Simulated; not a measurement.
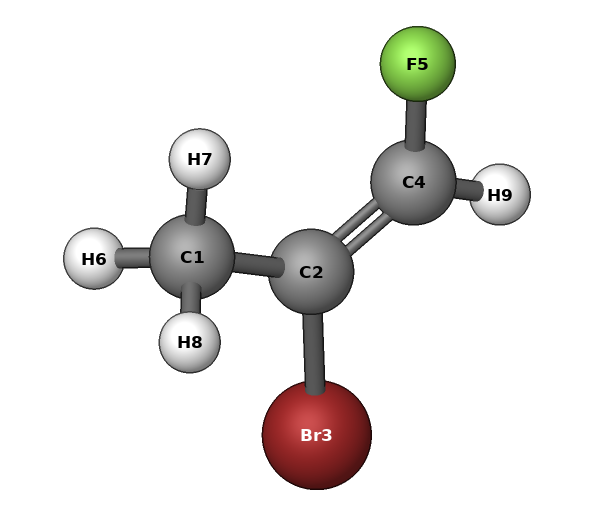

The questions are on Mulliken charges. Computed geometry: PBE0-D4/def2-TZVP optimisation. No frequency run is at hand to confirm it as a minimum. Properties computed with RKS PBE-D4/def2-TZVPP.

Question: Which atom carries the highest charge (most positive or least negative)?

Answer: H6, H8 (0.11 e).

Question: And the lowest?

Answer: C1 (−0.23 e).

Give the Mulliken charges atom by atom.

```
atom  value (e)
  C1      −0.23
  C2      −0.01
 Br3      −0.08
  C4       0.06
  F5      −0.16
  H6       0.11
  H7       0.10
  H8       0.11
  H9       0.10
```

Mulliken values depend strongly on the basis set and can even reverse the polarity of a bond.

Time and hardware: a run of the PBE-D4/def2-TZVPP single point behind this (9 atoms in its input) took 2.4 s of wall time on 4 threads of Arm Neoverse V1. The host was shared with other jobs. The program was a development build.
